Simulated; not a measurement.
**C2H9AlS: density, localisation and related maps**

Input

```
crystal:
  periodic: [false, false, false]
  atoms:
    - {symbol: Al, position_ang: [0.406258, -0.338266, -0.257789]}
    - {symbol: H, position_ang: [1.889958, -0.265419, -0.865948]}
    - {symbol: C, position_ang: [0.182711, -1.115300, 1.537901]}
    - {symbol: C, position_ang: [-1.107552, -0.334755, -1.517331]}
    - {symbol: H, position_ang: [0.734739, 2.648292, -0.718495]}
    - {symbol: S, position_ang: [0.266178, 2.144695, 0.435734]}
    - {symbol: H, position_ang: [0.982175, -0.830574, 2.229313]}
    - {symbol: H, position_ang: [-0.772103, -0.842277, 1.998596]}
    - {symbol: H, position_ang: [0.200334, -2.209712, 1.478237]}
    - {symbol: H, position_ang: [-1.241130, -1.334556, -1.946431]}
    - {symbol: H, position_ang: [-2.054914, -0.071333, -1.036134]}
    - {symbol: H, position_ang: [-0.959556, 0.346364, -2.361442]}
    - {symbol: H, position_ang: [1.472903, 2.202744, 1.023791]}
basis:
  gaussian: {orbitals: def2-TZVPP}
hamiltonian: {xc: pbe0, dispersion: d4}
output: {orbitals: {seedname: orbitals}}
```

Launched as:

```sh
dft run in.yaml --threads 4 --pin off --events-out ev --progress --plain --max-ram 9574MiB
```

The reactant side of a reaction path; geometry: PBE0-D4/def2-TZVP.

Theory: RKS PBE0-D4/def2-TZVPP.

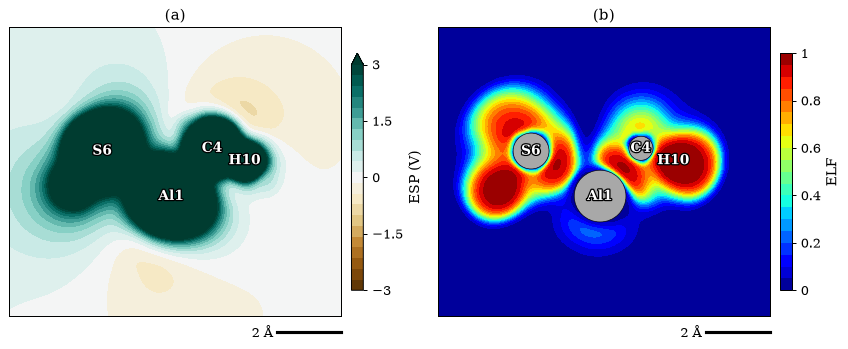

Figure 1. (a) molecular electrostatic potential; (b) ELF on the plane of atoms C4, Al1 and S6. Grey discs cover the atomic cores in the ELF map.

> What do the fields say about this system?

- Atoms in the plane: Al, C, S and H.
- C–Al (1.97 Å): the ELF peaks at about 0.95 between the atoms (a shared but strongly polarised pair).
- Al–S (2.58 Å): the ELF peaks at about 0.95 in the valence shell of S, 0.9 Å from its nucleus, and is about 0.85 at the midpoint.
- C–H (1.10 Å): the ELF climbs to about 1 towards the hydrogen, as it does in any bond to H (an ordinary covalent bond to hydrogen).
- The ELF also peaks beside S6, away from the bonds: lone-pair regions.
- In this plane, outside the dense part of the molecule, the potential is most negative (−0.7 V) near C4.

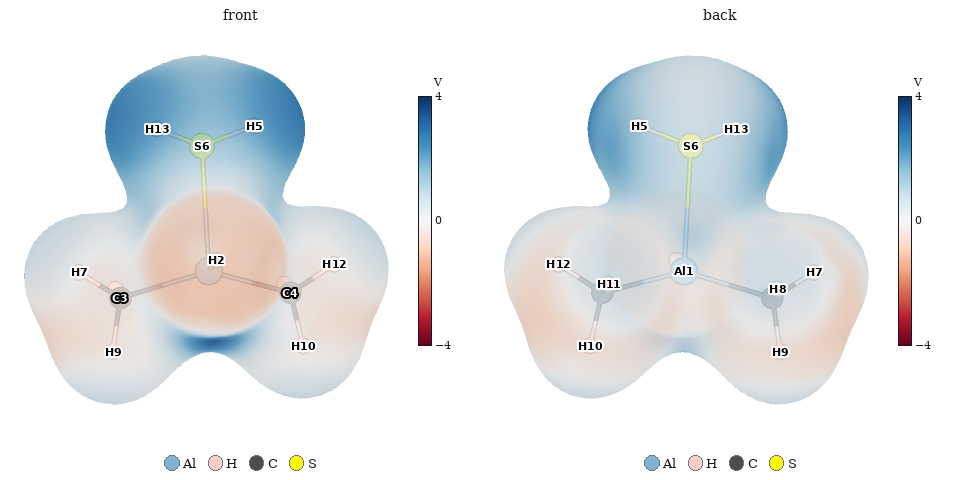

Figure 2. The electrostatic potential painted on the density surface at 0.004 e/bohr³, seen from the front and from behind; red is negative and blue positive.

> Which sites attract a positive test charge, and which a negative one?

A positive charge is drawn to the negative regions and a negative charge to the positive ones. The most negative region (about −1.1 V) lies over H2, the most positive (about +3.0 V) over Al1.

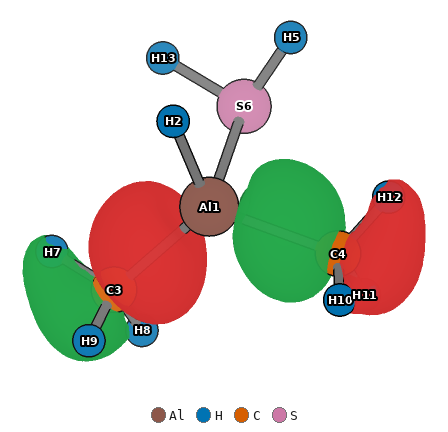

Figure 3. The HOMO at ±0.15 Å⁻³ᐟ² (green and red are the two phases), seen at a tilt.

> What is the character of this orbital?

It lies mainly on C4 (about 30 %), C3 (about 30 %) and Al1 (about 20 %). Its energy is −7.25 eV.

Run time: the PBE0-D4/def2-TZVPP run behind this (13 atoms in its input) took 3.5 s of wall time on 4 threads of Arm Neoverse V1. The host was shared, so the time is rough. The program was a development build.
